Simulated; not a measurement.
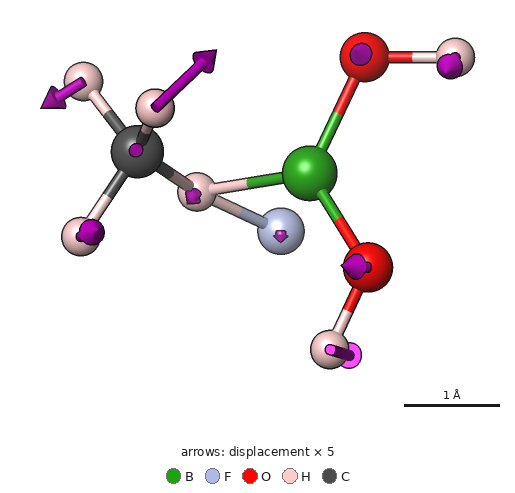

This is a constrained relaxation of CH$_{6}$BFO$_{2}$. The starting structure is drawn; purple arrows show the displacements, magnified 5 times. The two geometries are superimposed by the best rigid fit.

A ball-and-stick model, seen at a tilt.

The reaction that was planned forms B1–C6, F2–H5 and breaks B1–F2, H5–C6 (atoms numbered from 1 in input order).

Computed with RKS PBE0-D4/def2-SVP. Set-up: held fixed: the distance between atoms 1 (B) and 6 (C), the distance between atoms 2 (F) and 5 (H), the distance between atoms 1 (B) and 2 (F), the distance between atoms 5 (H) and 6 (C), counting from 1; force threshold 0.08 eV/Å; at most 120 steps.

> Which element moves most?

Hydrogen: up to 0.21 Å, against 0.08 Å for oxygen.

> What happened in the run?

An H atom moves most after the best rigid fit: 0.21 Å. Largest moves by element: H 0.21 Å, O 0.08 Å, C 0.03 Å, F 0.03 Å, B 0.01 Å. Near-neighbour distances that change, for instance: B–H 1.466 → 1.493 Å, C–H 1.088 → 1.101 Å, H–O 0.954 → 0.961 Å, B–O 1.362 → 1.369 Å. Among the angles between lasting bonds that change: H–C–H 143.0° → 135.3°, H–C–H 97.6° → 102.2°, B–O–H 117.7° → 113.8°. The optimiser took 6 steps. The run took about 28 core-seconds on a shared host.
